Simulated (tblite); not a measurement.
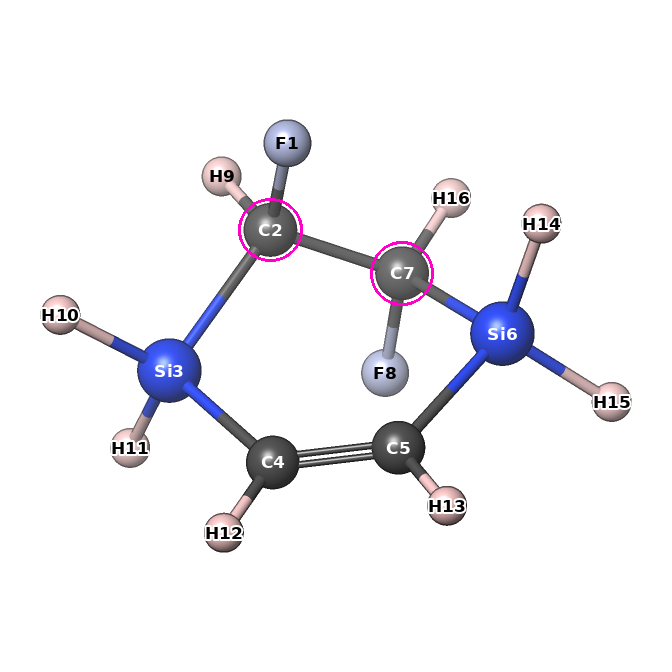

Depth is shown by fading: the farther an atom, the more it takes the colour of the background. Circles mark the stereogenic atoms. Computed geometry: GFN2-xTB optimisation. A GFN2-xTB frequency run at this geometry shows a minimum.

### Assign CIP descriptors.

C2: R (priorities Si3 > F1 > C7 > H9); C7: R (priorities Si6 > F8 > C2 > H16).

### Write the isomeric SMILES.

F[C@@H]1[SiH2]C=C[SiH2][C@H]1F

Run time: the GFN2-xTB harmonic vibrations run behind this (16 atoms in its input) took 1.1 s of wall time on one thread of Arm Neoverse N1, with a peak memory of 0.18 GiB. The host was shared with other jobs.
